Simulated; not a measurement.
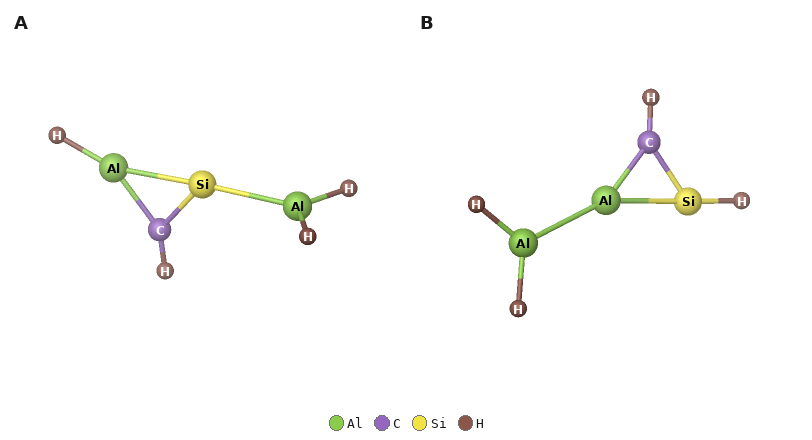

2 stationary structures of one formula. Geometries: PBE0-D4/def2-TZVP. Electronic energies: B3LYP-D4/def2-TZVPP, without zero-point energy. No frequency run is at hand to confirm each as a minimum. Each is one conformer, not always the lowest.

### Rank them by energy, lowest first.

A is lowest; B lies 3.3 kcal/mol above it.

Give E(B) − E(A) in kcal/mol at these levels too: ωB97M-V/def2-TZVPP; PBE0-D4/def2-TZVP; r2SCAN-D4/def2-TZVPP; PBE-D4/def2-TZVPP; PBE0-D4/def2-TZVPP; B3LYP-D4/def2-TZVPP; RHF-CCSD(T) (frozen core)/def2-TZVPP.

```csv
level,E(B) − E(A) (kcal/mol)
ωB97M-V/def2-TZVPP,+3.4
PBE0-D4/def2-TZVP,+3.0
r2SCAN-D4/def2-TZVPP,+4.0
PBE-D4/def2-TZVPP,+3.4
PBE0-D4/def2-TZVPP,+2.9
B3LYP-D4/def2-TZVPP,+3.3
RHF-CCSD(T) (frozen core)/def2-TZVPP,+2.7
```

Run times: 14 timed runs behind this (inputs of 8 atoms) needed 3.1 to 56 s of wall time each (median 6.5 s), on 2 threads of Arm Neoverse V2. The hosts were shared, and the program was a development build.
